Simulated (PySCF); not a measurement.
C₂H₂F₃O₃S (doublet)

```csv
atom,x (Å),y (Å),z (Å)
O,-1.1930,-1.3815,-0.6457
C,-1.4501,-0.2030,-0.8852
S,-0.1375,0.7740,0.4502
O,0.3447,1.9892,-0.1335
O,-0.6090,0.7958,1.7972
C,1.3575,-0.4554,0.4169
F,2.3573,0.1757,1.0038
F,1.6608,-0.7062,-0.8406
F,1.0768,-1.5604,1.0629
H,-2.3540,0.2779,-0.4683
H,-1.0479,0.2965,-1.7837
```

Geometry: GFN2-xTB.

The calculation used UKS B3LYP, pcH-1 on C F H O S, non-relativistic, mean-field spin-orbit, GIAO (PySCF).

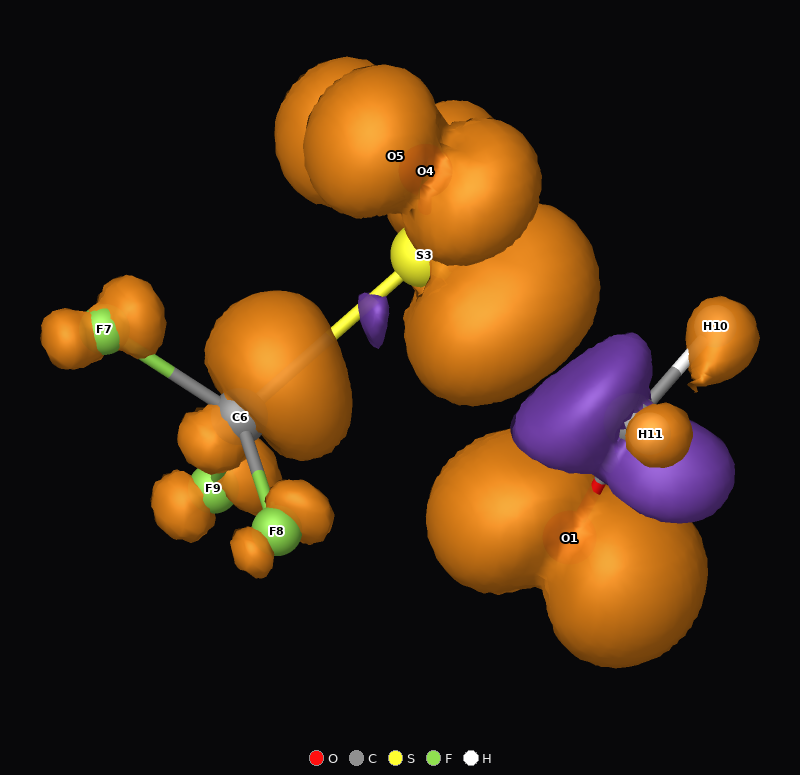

Figure 1. Isosurfaces of the spin density at +0.02 (orange) and −0.02 e/Å³ (purple), seen across its widest extent.

Question: Which atoms carry the spin?

Answer: The unpaired spin (1 electron) lies mostly on O1 (about 0.4), S3 (about 0.2), O4 (about 0.2) and O5 (about 0.1), in electrons by Hirshfeld's partition.

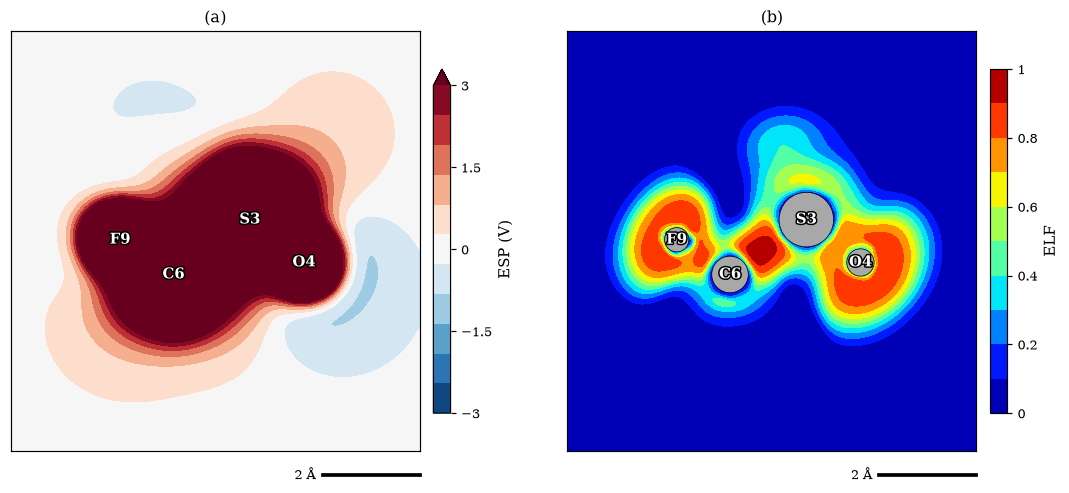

Figure 2. (a) electrostatic potential; (b) electron localisation function on the plane of atoms S3, C6 and F9. Grey discs cover the atomic cores in the ELF map.

Question: What does the map show?

Answer: Atoms in the plane: S, O, C and F. C–F (1.31 Å): the ELF peaks at about 0.85 between the atoms: a polar covalent bond. S–O (1.43 Å): the ELF peaks at about 0.80 between the atoms, as expected for a short, strongly polar bond. C–S (1.94 Å): the ELF peaks at about 0.95 between the atoms: localised, covalent bonding. The ELF also peaks beside O4 and F9, away from the bonds: non-bonding electrons, paired or unpaired. In this plane, outside the dense part of the molecule, the potential is most negative (−0.9 V) near O4.

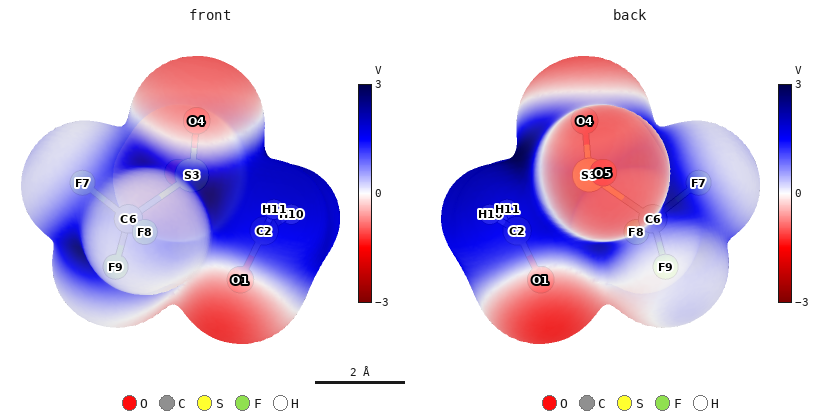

Figure 3. The molecular electrostatic potential painted on the density surface at 0.004 e/bohr³, seen from the front and from behind; red is negative and blue positive.

Question: Where is the surface potential most negative and most positive?

Answer: The most negative region (about −1.3 V) lies over O1, the most positive (about +2.8 V) over C2 and S3. O1 is a likely acceptor of a hydrogen bond.

Cost: the PySCF run behind this (11 atoms in its input) took 1.8 min of wall time on one thread of Arm Neoverse V1, with a peak memory of 0.94 GiB. The host was shared, so the time is rough.
